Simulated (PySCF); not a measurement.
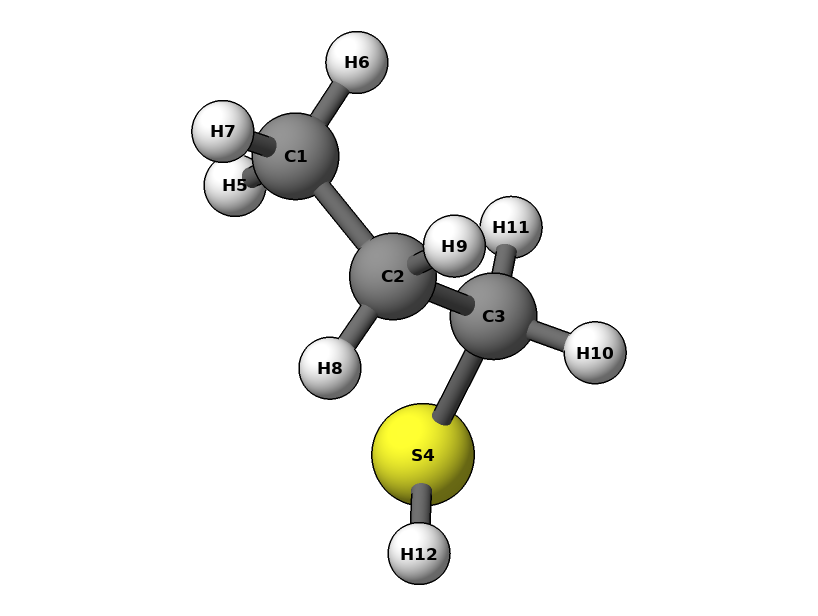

Geometry: an image of a reaction path computed with GFN2-xTB, not a minimum. Level of theory: GIAO PBE0/pcSseg-1 NMR shielding, non-relativistic, gas phase (PySCF 2.14.0). Principal shieldings σ11 ≤ σ22 ≤ σ33, span Ω = σ33 − σ11, skew κ = 3(σiso − σ22)/Ω.

Give the shielding tensors of the S atoms.

| atom | σ11 | σ22 | σ33 | σiso | Ω | κ |
| --- | --- | --- | --- | --- | --- | --- |
| S4 | 354.2 | 536.9 | 804.9 | 565.3 | 450.7 | 0.19 |

Shieldings and span in ppm.

Run time: the PBE0/pcSseg-1 NMR shielding run behind this (12 atoms in its input) took 4.9 s of wall time on one thread (processor not recorded).
